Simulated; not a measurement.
Molecular dynamics, with input and output: WH2Cl4F (part 1 of 5)

System: WH2Cl4F, multiplicity 2.
Method: UHF/def2-SVP.

It belongs to a series of runs on one base structure; here: dynamics from the highest image of the converged band.

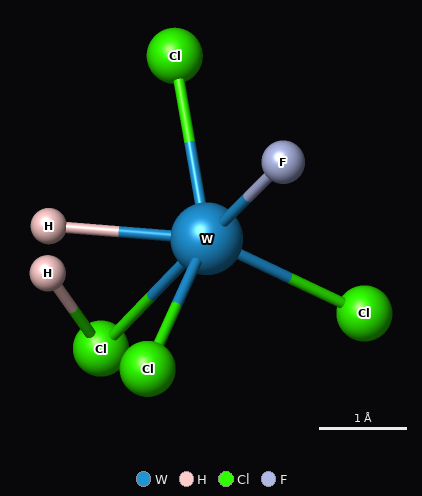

The input geometry (ball-and-stick view, seen at a tilt). Sticks mark near contacts. Bond lengths as drawn: Cl–H 1.58 Å, Cl–W 2.25 to 2.64 Å, F–W 1.86 Å and H–W 1.82 Å.

Input:
```yaml
crystal:
  periodic: [false, false, false]
  atoms:
    - { symbol: W, position_ang: [6.4e-05, -0.301723, 0.028315] }
    - { symbol: H, position_ang: [-0.000676, 1.205692, 1.396309] }
    - { symbol: Cl, position_ang: [2.196528, -0.552445, 0.699917] }
    - { symbol: Cl, position_ang: [0.003471, 2.324696, 0.281678] }
    - { symbol: Cl, position_ang: [-2.199936, -0.546228, 0.690595] }
    - { symbol: F, position_ang: [-0.00213, -2.147674, -0.176562] }
    - { symbol: Cl, position_ang: [0.005371, 0.240148, -2.153228] }
    - { symbol: H, position_ang: [-0.002693, 0.317534, 1.742976] }
magnetization:
  spin_polarized: true
  initial_magnetization: 1
basis:
  gaussian: { orbitals: def2-SVP }
hamiltonian:
  xc: hf
md:
  timestep: 0.5
  n_steps: 101
  ensemble: nve
  temperature: 300.0
  initial_velocities: maxwell_boltzmann
  seed: 4804
```

Launch command:
```bash
dft run input.yaml --threads 4 --pin off --max-ram 5120MiB --backend cpu --events-out ev --progress --plain --runs-dir out
```

The program's output:
```
Engine: dft, x86_64-unknown-linux-gnu
Functional definition: HF
  exchange = exact_x
  correlation = 0
1282 factors; integrals over basis functions are off by at most 4.0e-4 eV
mean field evaluation 1: about -54535.9508 eV, gradient 3.7e1 eV
mean field evaluation 2: about -54535.9608 eV, gradient 3.7e1 eV
mean field evaluation 4: about -54542.6184 eV, gradient 3.0e0 eV
mean field evaluation 8: about -54542.7435 eV, gradient 3.4e-1 eV
mean field evaluation 16: about -54538.9653 eV, gradient 2.0e1 eV
mean field evaluation 32: about -54542.5106 eV, gradient 7.6e-1 eV
mean field evaluation 64: about -54542.5413 eV, gradient 7.4e-1 eV
mean field evaluation 96: about -54541.9989 eV, gradient 1.7e0 eV
mean field evaluation 128: about -54542.7529 eV, gradient 2.7e-1 eV
mean field evaluation 160: about -54537.8793 eV, gradient 5.8e0 eV
mean field -54542.77709479 eV, -2004.4100878112 hartree, gradient 3.1e-5 eV, S^2 0.766564; 4 other end points of the search recorded, 0 dependent functions left out
the calculation of the forces begins
reference -54542.77709479 eV, -2004.4100878112 hartree; 47, 46 occupied and 81, 82 virtual orbitals, 1282 factors
md step     0: t =     0.00 fs  T =   300.0 K  F+E_penalty+E_count = -54542.77709479 eV  E_kin = 0.232668 eV  conserved = -54542.54442679 eV  (371 SCF iters)
these checks for a lower state are left out or cut short: starts, cluster_reference, orbital_swaps, neighbouring_geometries, increment
1282 factors; integrals over basis functions are off by at most 3.8e-4 eV
mean field evaluation 192: about -54542.7746 eV, gradient 2.0e-5 eV
mean field -54542.77460468 eV, -2004.4099963015 hartree, gradient 2.0e-5 eV, S^2 0.766288; 0 other end points of the search recorded, 0 dependent functions left out
the calculation of the forces begins
reference -54542.77460468 eV, -2004.4099963015 hartree; 47, 46 occupied and 81, 82 virtual orbitals, 1282 factors
md step     1: t =     0.50 fs  T =   296.8 K  F+E_penalty+E_count = -54542.77460468 eV  E_kin = 0.230190 eV  conserved = -54542.54441509 eV  (53 SCF iters)
[... from here on the SCF iterations and repeated set-up lines of each step are left out, up to the last step ...]
md step     2: t =     1.00 fs  T =   287.6 K  F+E_penalty+E_count = -54542.76741378 eV  E_kin = 0.223054 eV  conserved = -54542.54435989 eV  (52 SCF iters)
md step     3: t =     1.50 fs  T =   273.6 K  F+E_penalty+E_count = -54542.75642948 eV  E_kin = 0.212162 eV  conserved = -54542.54426703 eV  (51 SCF iters)
md step     4: t =     2.00 fs  T =   256.6 K  F+E_penalty+E_count = -54542.74314751 eV  E_kin = 0.198999 eV  conserved = -54542.54414842 eV  (52 SCF iters)
md step     5: t =     2.50 fs  T =   239.1 K  F+E_penalty+E_count = -54542.72946242 eV  E_kin = 0.185442 eV  conserved = -54542.54402085 eV  (52 SCF iters)
md step     6: t =     3.00 fs  T =   223.7 K  F+E_penalty+E_count = -54542.71740320 eV  E_kin = 0.173500 eV  conserved = -54542.54390355 eV  (52 SCF iters)
md step     7: t =     3.50 fs  T =   212.8 K  F+E_penalty+E_count = -54542.70883597 eV  E_kin = 0.165022 eV  conserved = -54542.54381411 eV  (52 SCF iters)
md step     8: t =     4.00 fs  T =   208.1 K  F+E_penalty+E_count = -54542.70518870 eV  E_kin = 0.161423 eV  conserved = -54542.54376544 eV  (52 SCF iters)
md step     9: t =     4.50 fs  T =   210.8 K  F+E_penalty+E_count = -54542.70724867 eV  E_kin = 0.163486 eV  conserved = -54542.54376304 eV  (50 SCF iters)
md step    10: t =     5.00 fs  T =   220.8 K  F+E_penalty+E_count = -54542.71507274 eV  E_kin = 0.171268 eV  conserved = -54542.54380464 eV  (50 SCF iters)
md step    11: t =     5.50 fs  T =   237.4 K  F+E_penalty+E_count = -54542.72802118 eV  E_kin = 0.184141 eV  conserved = -54542.54388060 eV  (50 SCF iters)
md step    12: t =     6.00 fs  T =   259.1 K  F+E_penalty+E_count = -54542.74490158 eV  E_kin = 0.200925 eV  conserved = -54542.54397701 eV  (51 SCF iters)
md step    13: t =     6.50 fs  T =   283.8 K  F+E_penalty+E_count = -54542.76418247 eV  E_kin = 0.220104 eV  conserved = -54542.54407858 eV  (49 SCF iters)
md step    14: t =     7.00 fs  T =   309.5 K  F+E_penalty+E_count = -54542.78423235 eV  E_kin = 0.240061 eV  conserved = -54542.54417108 eV  (47 SCF iters)
md step    15: t =     7.50 fs  T =   334.3 K  F+E_penalty+E_count = -54542.80354537 eV  E_kin = 0.259302 eV  conserved = -54542.54424305 eV  (49 SCF iters)
md step    16: t =     8.00 fs  T =   356.7 K  F+E_penalty+E_count = -54542.82092869 eV  E_kin = 0.276642 eV  conserved = -54542.54428675 eV  (49 SCF iters)
md step    17: t =     8.50 fs  T =   375.6 K  F+E_penalty+E_count = -54542.83563621 eV  E_kin = 0.291338 eV  conserved = -54542.54429787 eV  (50 SCF iters)
md step    18: t =     9.00 fs  T =   390.9 K  F+E_penalty+E_count = -54542.84743938 eV  E_kin = 0.303163 eV  conserved = -54542.54427668 eV  (53 SCF iters)
md step    19: t =     9.50 fs  T =   402.8 K  F+E_penalty+E_count = -54542.85662065 eV  E_kin = 0.312391 eV  conserved = -54542.54422948 eV  (53 SCF iters)
md step    20: t =    10.00 fs  T =   412.2 K  F+E_penalty+E_count = -54542.86387779 eV  E_kin = 0.319710 eV  conserved = -54542.54416755 eV  (56 SCF iters)
md step    21: t =    10.50 fs  T =   420.4 K  F+E_penalty+E_count = -54542.87014412 eV  E_kin = 0.326038 eV  conserved = -54542.54410603 eV  (55 SCF iters)
md step    22: t =    11.00 fs  T =   428.4 K  F+E_penalty+E_count = -54542.87634909 eV  E_kin = 0.332287 eV  conserved = -54542.54406183 eV  (56 SCF iters)
md step    23: t =    11.50 fs  T =   437.3 K  F+E_penalty+E_count = -54542.88317005 eV  E_kin = 0.339124 eV  conserved = -54542.54404562 eV  (56 SCF iters)
md step    24: t =    12.00 fs  T =   447.2 K  F+E_penalty+E_count = -54542.89086671 eV  E_kin = 0.346809 eV  conserved = -54542.54405816 eV  (56 SCF iters)
md step    25: t =    12.50 fs  T =   458.0 K  F+E_penalty+E_count = -54542.89928211 eV  E_kin = 0.355197 eV  conserved = -54542.54408527 eV  (56 SCF iters)
md step    26: t =    13.00 fs  T =   469.3 K  F+E_penalty+E_count = -54542.90807395 eV  E_kin = 0.363974 eV  conserved = -54542.54410024 eV  (57 SCF iters)
md step    27: t =    13.50 fs  T =   481.0 K  F+E_penalty+E_count = -54542.91712615 eV  E_kin = 0.373050 eV  conserved = -54542.54407645 eV  (58 SCF iters)
md step    28: t =    14.00 fs  T =   493.7 K  F+E_penalty+E_count = -54542.92692714 eV  E_kin = 0.382916 eV  conserved = -54542.54401075 eV  (59 SCF iters)
md step    29: t =    14.50 fs  T =   508.9 K  F+E_penalty+E_count = -54542.93858007 eV  E_kin = 0.394645 eV  conserved = -54542.54393537 eV  (59 SCF iters)
md step    30: t =    15.00 fs  T =   527.8 K  F+E_penalty+E_count = -54542.95326764 eV  E_kin = 0.409360 eV  conserved = -54542.54390759 eV  (61 SCF iters)
md step    31: t =    15.50 fs  T =   551.1 K  F+E_penalty+E_count = -54542.97140634 eV  E_kin = 0.427446 eV  conserved = -54542.54396051 eV  (61 SCF iters)
md step    32: t =    16.00 fs  T =   577.8 K  F+E_penalty+E_count = -54542.99215547 eV  E_kin = 0.448083 eV  conserved = -54542.54407293 eV  (59 SCF iters)
md step    33: t =    16.50 fs  T =   605.5 K  F+E_penalty+E_count = -54543.01374863 eV  E_kin = 0.469566 eV  conserved = -54542.54418230 eV  (60 SCF iters)
md step    34: t =    17.00 fs  T =   632.1 K  F+E_penalty+E_count = -54543.03445184 eV  E_kin = 0.490220 eV  conserved = -54542.54423212 eV  (58 SCF iters)
md step    35: t =    17.50 fs  T =   656.6 K  F+E_penalty+E_count = -54543.05344207 eV  E_kin = 0.509235 eV  conserved = -54542.54420672 eV  (63 SCF iters)
md step    36: t =    18.00 fs  T =   679.4 K  F+E_penalty+E_count = -54543.07105476 eV  E_kin = 0.526920 eV  conserved = -54542.54413513 eV  (62 SCF iters)
md step    37: t =    18.50 fs  T =   701.8 K  F+E_penalty+E_count = -54543.08835673 eV  E_kin = 0.544292 eV  conserved = -54542.54406482 eV  (61 SCF iters)
md step    38: t =    19.00 fs  T =   725.1 K  F+E_penalty+E_count = -54543.10640657 eV  E_kin = 0.562370 eV  conserved = -54542.54403638 eV  (60 SCF iters)
md step    39: t =    19.50 fs  T =   749.8 K  F+E_penalty+E_count = -54543.12561039 eV  E_kin = 0.581545 eV  conserved = -54542.54406546 eV  (61 SCF iters)
md step    40: t =    20.00 fs  T =   775.3 K  F+E_penalty+E_count = -54543.14546254 eV  E_kin = 0.601326 eV  conserved = -54542.54413703 eV  (103 SCF iters)
md step    41: t =    20.50 fs  T =   800.2 K  F+E_penalty+E_count = -54543.16478146 eV  E_kin = 0.620573 eV  conserved = -54542.54420889 eV  (107 SCF iters)
md step    42: t =    21.00 fs  T =   822.8 K  F+E_penalty+E_count = -54543.18236816 eV  E_kin = 0.638139 eV  conserved = -54542.54422959 eV  (69 SCF iters)
md step    43: t =    21.50 fs  T =   842.8 K  F+E_penalty+E_count = -54543.19779378 eV  E_kin = 0.653632 eV  conserved = -54542.54416188 eV  (124 SCF iters)
md step    44: t =    22.00 fs  T =   866.9 K  F+E_penalty+E_count = -54543.21289596 eV  E_kin = 0.672317 eV  conserved = -54542.54057925 eV  (315 SCF iters)
md step    45: t =    22.50 fs  T =   896.8 K  F+E_penalty+E_count = -54543.23621670 eV  E_kin = 0.695495 eV  conserved = -54542.54072130 eV  (129 SCF iters)
md step    46: t =    23.00 fs  T =   927.2 K  F+E_penalty+E_count = -54543.25980248 eV  E_kin = 0.719087 eV  conserved = -54542.54071512 eV  (120 SCF iters)
md step    47: t =    23.50 fs  T =   957.8 K  F+E_penalty+E_count = -54543.28360169 eV  E_kin = 0.742836 eV  conserved = -54542.54076589 eV  (68 SCF iters)
md step    48: t =    24.00 fs  T =   987.7 K  F+E_penalty+E_count = -54543.30685442 eV  E_kin = 0.766016 eV  conserved = -54542.54083840 eV  (113 SCF iters)
md step    49: t =    24.50 fs  T =  1015.6 K  F+E_penalty+E_count = -54543.32852467 eV  E_kin = 0.787652 eV  conserved = -54542.54087231 eV  (110 SCF iters)
md step    50: t =    25.00 fs  T =  1041.0 K  F+E_penalty+E_count = -54543.34817786 eV  E_kin = 0.807338 eV  conserved = -54542.54084026 eV  (106 SCF iters)
md step    51: t =    25.50 fs  T =  1064.6 K  F+E_penalty+E_count = -54543.36638866 eV  E_kin = 0.825628 eV  conserved = -54542.54076097 eV  (105 SCF iters)
md step    52: t =    26.00 fs  T =  1087.9 K  F+E_penalty+E_count = -54543.38443328 eV  E_kin = 0.843751 eV  conserved = -54542.54068212 eV  (105 SCF iters)
md step    53: t =    26.50 fs  T =  1112.6 K  F+E_penalty+E_count = -54543.40355007 eV  E_kin = 0.862902 eV  conserved = -54542.54064771 eV  (61 SCF iters)
md step    54: t =    27.00 fs  T =  1139.3 K  F+E_penalty+E_count = -54543.42425437 eV  E_kin = 0.883579 eV  conserved = -54542.54067493 eV  (61 SCF iters)
md step    55: t =    27.50 fs  T =  1167.3 K  F+E_penalty+E_count = -54543.44606991 eV  E_kin = 0.905324 eV  conserved = -54542.54074621 eV  (60 SCF iters)
md step    56: t =    28.00 fs  T =  1195.3 K  F+E_penalty+E_count = -54543.46780979 eV  E_kin = 0.926994 eV  conserved = -54542.54081591 eV  (60 SCF iters)
md step    57: t =    28.50 fs  T =  1221.6 K  F+E_penalty+E_count = -54543.48829540 eV  E_kin = 0.947461 eV  conserved = -54542.54083442 eV  (61 SCF iters)
md step    58: t =    29.00 fs  T =  1246.0 K  F+E_penalty+E_count = -54543.50713767 eV  E_kin = 0.966358 eV  conserved = -54542.54077987 eV  (60 SCF iters)
md step    59: t =    29.50 fs  T =  1269.2 K  F+E_penalty+E_count = -54543.52506170 eV  E_kin = 0.984377 eV  conserved = -54542.54068461 eV  (63 SCF iters)
md step    60: t =    30.00 fs  T =  1293.0 K  F+E_penalty+E_count = -54543.54341918 eV  E_kin = 1.002800 eV  conserved = -54542.54061884 eV  (62 SCF iters)
md step    61: t =    30.50 fs  T =  1318.4 K  F+E_penalty+E_count = -54543.56314831 eV  E_kin = 1.022514 eV  conserved = -54542.54063428 eV  (63 SCF iters)
md step    62: t =    31.00 fs  T =  1345.2 K  F+E_penalty+E_count = -54543.58401614 eV  E_kin = 1.043300 eV  conserved = -54542.54071597 eV  (62 SCF iters)
md step    63: t =    31.50 fs  T =  1372.0 K  F+E_penalty+E_count = -54543.60482775 eV  E_kin = 1.064030 eV  conserved = -54542.54079739 eV  (62 SCF iters)
md step    64: t =    32.00 fs  T =  1397.2 K  F+E_penalty+E_count = -54543.62440064 eV  E_kin = 1.083581 eV  conserved = -54542.54081922 eV  (61 SCF iters)
md step    65: t =    32.50 fs  T =  1420.5 K  F+E_penalty+E_count = -54543.64244813 eV  E_kin = 1.101675 eV  conserved = -54542.54077349 eV  (59 SCF iters)
md step    66: t =    33.00 fs  T =  1442.9 K  F+E_penalty+E_count = -54543.65971474 eV  E_kin = 1.119018 eV  conserved = -54542.54069716 eV  (59 SCF iters)
md step    67: t =    33.50 fs  T =  1465.7 K  F+E_penalty+E_count = -54543.67740157 eV  E_kin = 1.136758 eV  conserved = -54542.54064346 eV  (61 SCF iters)
md step    68: t =    34.00 fs  T =  1490.2 K  F+E_penalty+E_count = -54543.69634913 eV  E_kin = 1.155703 eV  conserved = -54542.54064648 eV  (62 SCF iters)
md step    69: t =    34.50 fs  T =  1516.0 K  F+E_penalty+E_count = -54543.71649231 eV  E_kin = 1.175783 eV  conserved = -54542.54070895 eV  (61 SCF iters)
md step    70: t =    35.00 fs  T =  1542.2 K  F+E_penalty+E_count = -54543.73684616 eV  E_kin = 1.196051 eV  conserved = -54542.54079473 eV  (62 SCF iters)
md step    71: t =    35.50 fs  T =  1566.9 K  F+E_penalty+E_count = -54543.75605551 eV  E_kin = 1.215206 eV  conserved = -54542.54084956 eV  (63 SCF iters)
md step    72: t =    36.00 fs  T =  1589.0 K  F+E_penalty+E_count = -54543.77323012 eV  E_kin = 1.232394 eV  conserved = -54542.54083595 eV  (64 SCF iters)
md step    73: t =    36.50 fs  T =  1608.9 K  F+E_penalty+E_count = -54543.78855298 eV  E_kin = 1.247796 eV  conserved = -54542.54075703 eV  (64 SCF iters)
md step    74: t =    37.00 fs  T =  1627.9 K  F+E_penalty+E_count = -54543.80318751 eV  E_kin = 1.262514 eV  conserved = -54542.54067330 eV  (65 SCF iters)
md step    75: t =    37.50 fs  T =  1647.5 K  F+E_penalty+E_count = -54543.81837799 eV  E_kin = 1.277724 eV  conserved = -54542.54065379 eV  (65 SCF iters)
md step    76: t =    38.00 fs  T =  1668.1 K  F+E_penalty+E_count = -54543.83441266 eV  E_kin = 1.293695 eV  conserved = -54542.54071734 eV  (65 SCF iters)
md step    77: t =    38.50 fs  T =  1688.5 K  F+E_penalty+E_count = -54543.85034035 eV  E_kin = 1.309526 eV  conserved = -54542.54081462 eV  (65 SCF iters)
md step    78: t =    39.00 fs  T =  1706.9 K  F+E_penalty+E_count = -54543.86470260 eV  E_kin = 1.323830 eV  conserved = -54542.54087310 eV  (66 SCF iters)
md step    79: t =    39.50 fs  T =  1722.3 K  F+E_penalty+E_count = -54543.87661550 eV  E_kin = 1.335758 eV  conserved = -54542.54085772 eV  (66 SCF iters)
md step    80: t =    40.00 fs  T =  1734.9 K  F+E_penalty+E_count = -54543.88631464 eV  E_kin = 1.345526 eV  conserved = -54542.54078899 eV  (66 SCF iters)
md step    81: t =    40.50 fs  T =  1746.0 K  F+E_penalty+E_count = -54543.89486230 eV  E_kin = 1.354144 eV  conserved = -54542.54071822 eV  (66 SCF iters)
md step    82: t =    41.00 fs  T =  1757.0 K  F+E_penalty+E_count = -54543.90335816 eV  E_kin = 1.362665 eV  conserved = -54542.54069275 eV  (66 SCF iters)
md step    83: t =    41.50 fs  T =  1768.4 K  F+E_penalty+E_count = -54543.91220176 eV  E_kin = 1.371471 eV  conserved = -54542.54073060 eV  (66 SCF iters)
md step    84: t =    42.00 fs  T =  1779.4 K  F+E_penalty+E_count = -54543.92081092 eV  E_kin = 1.379999 eV  conserved = -54542.54081237 eV  (84 SCF iters)
md step    85: t =    42.50 fs  T =  1788.4 K  F+E_penalty+E_count = -54543.92792867 eV  E_kin = 1.387040 eV  conserved = -54542.54088896 eV  (83 SCF iters)
md step    86: t =    43.00 fs  T =  1794.1 K  F+E_penalty+E_count = -54543.93238068 eV  E_kin = 1.391470 eV  conserved = -54542.54091032 eV  (84 SCF iters)
md step    87: t =    43.50 fs  T =  1796.1 K  F+E_penalty+E_count = -54543.93385843 eV  E_kin = 1.393002 eV  conserved = -54542.54085645 eV  (83 SCF iters)
md step    88: t =    44.00 fs  T =  1795.4 K  F+E_penalty+E_count = -54543.93319162 eV  E_kin = 1.392426 eV  conserved = -54542.54076529 eV  (85 SCF iters)
md step    89: t =    44.50 fs  T =  1793.6 K  F+E_penalty+E_count = -54543.93176673 eV  E_kin = 1.391057 eV  conserved = -54542.54070935 eV  (86 SCF iters)
md step    90: t =    45.00 fs  T =  1791.9 K  F+E_penalty+E_count = -54543.93043336 eV  E_kin = 1.389697 eV  conserved = -54542.54073671 eV  (86 SCF iters)
md step    91: t =    45.50 fs  T =  1789.6 K  F+E_penalty+E_count = -54543.92878991 eV  E_kin = 1.387964 eV  conserved = -54542.54082618 eV  (84 SCF iters)
md step    92: t =    46.00 fs  T =  1785.3 K  F+E_penalty+E_count = -54543.92549949 eV  E_kin = 1.384593 eV  conserved = -54542.54090682 eV  (85 SCF iters)
md step    93: t =    46.50 fs  T =  1777.3 K  F+E_penalty+E_count = -54543.91934518 eV  E_kin = 1.378424 eV  conserved = -54542.54092106 eV  (83 SCF iters)
md step    94: t =    47.00 fs  T =  1765.5 K  F+E_penalty+E_count = -54543.91010758 eV  E_kin = 1.369242 eV  conserved = -54542.54086588 eV  (84 SCF iters)
md step    95: t =    47.50 fs  T =  1750.8 K  F+E_penalty+E_count = -54543.89863837 eV  E_kin = 1.357856 eV  conserved = -54542.54078274 eV  (85 SCF iters)
md step    96: t =    48.00 fs  T =  1734.9 K  F+E_penalty+E_count = -54543.88622725 eV  E_kin = 1.345502 eV  conserved = -54542.54072560 eV  (86 SCF iters)
md step    97: t =    48.50 fs  T =  1718.8 K  F+E_penalty+E_count = -54543.87377132 eV  E_kin = 1.333044 eV  conserved = -54542.54072776 eV  (85 SCF iters)
md step    98: t =    49.00 fs  T =  1702.6 K  F+E_penalty+E_count = -54543.86125260 eV  E_kin = 1.320466 eV  conserved = -54542.54078650 eV  (84 SCF iters)
md step    99: t =    49.50 fs  T =  1685.1 K  F+E_penalty+E_count = -54543.84778039 eV  E_kin = 1.306917 eV  conserved = -54542.54086370 eV  (84 SCF iters)
md step   100: t =    50.00 fs  T =  1665.0 K  F+E_penalty+E_count = -54543.83218325 eV  E_kin = 1.291277 eV  conserved = -54542.54090618 eV  (85 SCF iters)
these checks for a lower state are left out or cut short: starts, cluster_reference, orbital_swaps, neighbouring_geometries, increment
1272 factors; integrals over basis functions are off by at most 8.5e-4 eV
mean field evaluation 1280: about -54543.8138 eV, gradient 6.1e-6 eV
mean field -54543.81384403 eV, -2004.4481876432 hartree, gradient 6.1e-6 eV, S^2 0.764151; 0 other end points of the search recorded, 0 dependent functions left out
the calculation of the forces begins
reference -54543.81384403 eV, -2004.4481876432 hartree; 47, 46 occupied and 81, 82 virtual orbitals, 1272 factors
1272 factors; integrals over basis functions are off by at most 8.5e-4 eV
mean field evaluation 1312: about -54543.8138 eV, gradient 2.7e-6 eV
mean field evaluation 1344: about -54543.7010 eV, gradient 1.8e-1 eV
mean field evaluation 1376: about -54543.7650 eV, gradient 1.1e-1 eV
mean field evaluation 1408: about -54543.7080 eV, gradient 3.4e-1 eV
mean field evaluation 1440: about -54543.5849 eV, gradient 6.3e-1 eV
mean field evaluation 1472: about -54543.1331 eV, gradient 2.7e0 eV
mean field evaluation 1504: about -54543.7758 eV, gradient 1.7e0 eV
mean field evaluation 1536: about -54538.1016 eV, gradient 2.5e1 eV
mean field evaluation 1568: about -54541.7945 eV, gradient 3.0e0 eV
mean field evaluation 1600: about -54543.8138 eV, gradient 6.2e-3 eV
mean field evaluation 1632: about -54539.6452 eV, gradient 4.9e0 eV
mean field evaluation 1664: about -54523.6753 eV, gradient 4.1e1 eV
mean field evaluation 1696: about -54532.8987 eV, gradient 1.1e1 eV
mean field -54543.81384403 eV, -2004.4481876432 hartree, gradient 4.8e-6 eV, S^2 0.764151; 7 other end points of the search recorded, 0 dependent functions left out
the calculation of the forces begins
reference -54543.81384403 eV, -2004.4481876432 hartree; 47, 46 occupied and 81, 82 virtual orbitals, 1272 factors
md step   101: t =    50.50 fs  T =  1641.4 K  F+E_penalty+E_count = -54543.81384403 eV  E_kin = 1.272969 eV  conserved = -54542.54087510 eV  (761 SCF iters)
```

The run behind this (8 atoms in its input) needed 4.7 min on 4 threads of Intel Xeon 6975P-C (Granite Rapids), with a peak memory of 0.82 GiB. The host was shared, so the time is rough. The program was a development build.
